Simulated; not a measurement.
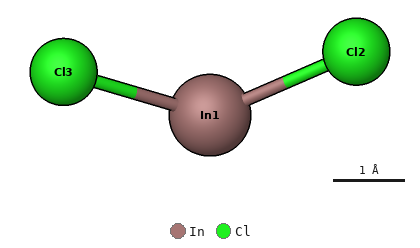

*The structure as given in the input (ball-and-stick view, seen at an oblique angle; atoms are numbered from 1 in the order of the input). Sticks mark near contacts.*

## Single-point calculation of InCl2

System: InCl2, multiplicity 2.
Method: CAM-B3LYP/def2-SVP, UKS, core potentials def2-SVP.

The geometry was optimised with B3LYP/def2-SVP.

The program's output:
```
Functional definition: CAM-B3LYP
  name "CAM-B3LYP"
  parameter alpha = 0.19
  parameter beta = 0.46
  parameter omega = 0.33/bohr
  parameter ac = 0.81
  exchange = (1 - alpha - beta)*b88_x + beta*b88_x_sr(omega) + alpha*exact_x + beta*exact_x_lr(omega)
  correlation = (1 - ac)*vwn5_c + ac*lyp_c
655 factors; integrals over basis functions are off by at most 2.9e-4 eV
201 factors; integrals over basis functions are off by at most 8.6e-6 eV
mean field evaluation 1: about -30211.8000 eV, gradient 1.5e1 eV
mean field evaluation 2: about -30211.9536 eV, gradient 1.6e1 eV
mean field evaluation 4: about -30213.4049 eV, gradient 3.0e-1 eV
mean field evaluation 8: about -30213.4309 eV, gradient 3.9e-2 eV
mean field evaluation 16: about -30213.4310 eV, gradient 6.1e-5 eV
mean field -30213.43096563 eV, -1110.3231085878 hartree, gradient 6.1e-5 eV, S^2 0.756239; 0 other end points of the search recorded, 0 dependent functions left out
reference -30213.43107084 eV, -1110.3231124543 hartree; 28, 27 occupied and 34, 35 virtual orbitals, 655 factors
Total energy: -30213.43107084 eV, -1110.3231124543 hartree
```

The run was set up as follows.

Input file:
```yaml
crystal:
  periodic: [false, false, false]
  atoms:
    - {symbol: In, position_ang: [-0.089740, -0.383852, -0.098596]}
    - {symbol: Cl, position_ang: [1.794217, -1.333040, 1.065805]}
    - {symbol: Cl, position_ang: [-1.650378, -1.838209, -1.218709]}
basis:
  gaussian: {orbitals: def2-SVP}
magnetization: {spin_polarized: true, initial_magnetization: 1}
hamiltonian: {xc: {name: CAM-B3LYP}}
```

Launch command:
```bash
dft run job.yaml --threads 1 --pin off --max-ram 3480MiB --events-out events.jsonl --progress --plain --runs-dir runs
```

Key numbers:

```json
{"quantity": "outcome", "value": "converged"}
{"quantity": "total energy", "value": "−1110.323112 hartree"}
{"quantity": "basis functions", "value": "62"}
{"quantity": "⟨S²⟩", "value": "0.756"}
{"quantity": "SCF solution under orbital rotations", "value": "stable"}
{"quantity": "hardware", "value": "1 thread of Arm Neoverse V1, 24 GiB of memory available, shared host"}
{"quantity": "wall time", "value": "4.2 s"}
{"quantity": "peak memory", "value": "0.18 GiB"}
```
